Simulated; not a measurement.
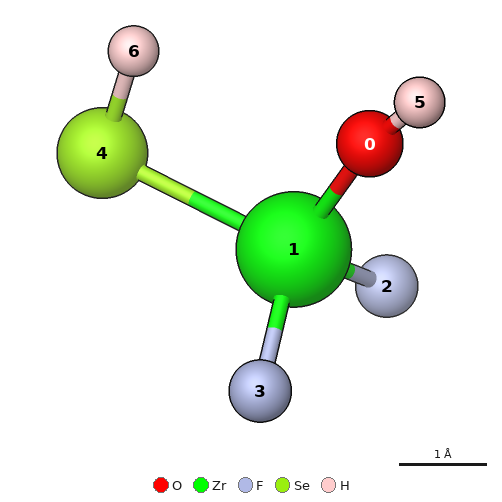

The picture shows the input geometry. Atoms are numbered from 0, in the order of the input.

Input file:

```yaml
crystal:
  periodic: [false, false, false]
  atoms:
    - {symbol: O, position_ang: [-1.134425, 0.383613, 0.912794]}
    - {symbol: Zr, position_ang: [0.161587, -0.654824, 0.001068]}
    - {symbol: F, position_ang: [1.341629, -1.513739, 1.215449]}
    - {symbol: F, position_ang: [-0.649466, -2.016742, -1.044023]}
    - {symbol: Se, position_ang: [1.505834, 0.944583, -1.540552]}
    - {symbol: H, position_ang: [-1.835849, 0.738805, 1.452522]}
    - {symbol: H, position_ang: [0.671889, 2.050303, -1.042958]}
basis:
  gaussian: {orbitals: def2-SVP}
hamiltonian: {xc: {name: BLYP}, dispersion: d3bjatm}
md: {timestep: 0.5 fs, n_steps: 30, ensemble: nve, temperature: 300, initial_velocities: maxwell_boltzmann, seed: 459}
```

Command:

```sh
dft run in.yaml --threads 4 --pin off --events-out ev --progress --plain --max-ram 10444MiB
```

Output (its end):

```
mean field -74136.82665811 eV, -2724.4781279396 hartree, gradient 2.1e-5 eV, S^2 0.000000; 1 other end points of the search recorded, 0 dependent functions left out
the calculation of the forces begins
reference -74136.82706953 eV, -2724.4781430589 hartree; 37, 37 occupied and 78, 78 virtual orbitals, 1179 factors
md step    30: t =    15.00 fs  T =   171.9 K  F+E_penalty+E_count = -74137.16493217 eV  E_kin = 0.111131 eV  conserved = -74137.05380129 eV  (31 SCF iters)
Total energy: -74137.16534358 eV, -2724.4905744012 hartree
Atom 0 at    -1.147553     0.418380     0.954127 Å, force    -0.336488     0.506310     0.224201 eV/Å
Atom 1 at     0.174093    -0.621833    -0.009853 Å, force    -1.396293    -1.413238     0.197464 eV/Å
Atom 2 at     1.322721    -1.563956     1.196162 Å, force     0.212945     0.037146     0.102265 eV/Å
Atom 3 at    -0.617698    -2.092463    -1.066568 Å, force     0.388467     0.923147     0.529634 eV/Å
Atom 4 at     1.493408     0.928943    -1.525720 Å, force     0.589048     0.400899    -0.533164 eV/Å
Atom 5 at    -1.780460     0.987886     1.462395 Å, force     0.664342    -0.680336    -0.531228 eV/Å
Atom 6 at     0.424244     1.862783    -1.094057 Å, force    -0.122020     0.226071     0.010826 eV/Å
Dipole moment:    -0.380135     0.534819     0.290624 e Å
```

The calculation finished and met its thresholds.

Run time: a run of the calculation behind this (7 atoms in its input) took 48 s of wall time on 4 threads of Arm Neoverse V1. The host was shared, so the time is rough. The program was a development build.
